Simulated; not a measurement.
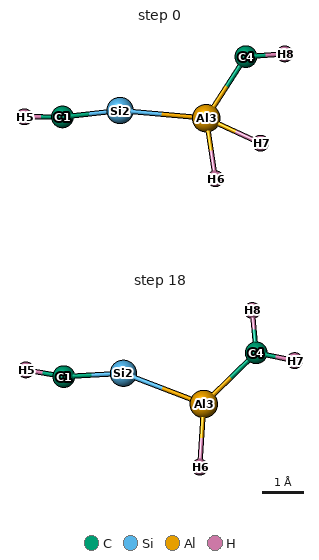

The structure of C$_{2}$H$_{4}$AlSi (charge −1) before (top) and after (bottom) a relaxation, at one scale.

A ball-and-stick model, seen at a tilt.



These are results of RKS PBE-D4/def2-SVPD, not measurements. (force threshold 0.03 eV/Å; at most 250 steps)

> Summarise the run.

The energy falls by 419.0 kJ/mol in 16 accepted moves (18 points after the start). Largest force component: 2.8 eV/Å at the start, 0.014 eV/Å at the end. The line search rejected the trial steps at points 11, 17 of the run, counted from 0. The forces were under the threshold at step 16 (counted from 0), but the run went on from there. The atom that moves furthest after the best rigid fit is H7 (1.54 Å). Largest moves by element: H 1.54 Å, C 0.83 Å, Al 0.52 Å, Si 0.10 Å. Among the contacts that change: Al3–H7 1.520 → 2.634 Å, C4–H7 2.187 → 1.107 Å, C1–Si2 1.614 → 1.646 Å, Al3–C4 1.822 → 1.845 Å. New bonds form, among them: C4–H7 (2.19 → 1.11 Å). Bonds break, among them: Al3–H7 (1.52 → 2.63 Å). Among the angles between lasting bonds that change: C1–Si2–Al3 169.6° → 158.3°, Si2–C1–H5 174.0° → 167.8°.

The run behind this (8 atoms in its input) took 42 s of wall time on 2 threads of Arm Neoverse V1. Launch command: `dft run in.yaml --threads 2 --pin off --events-out ev --progress --plain --max-ram 4352MiB`. The host was shared, so the time is rough. The program was a development build.
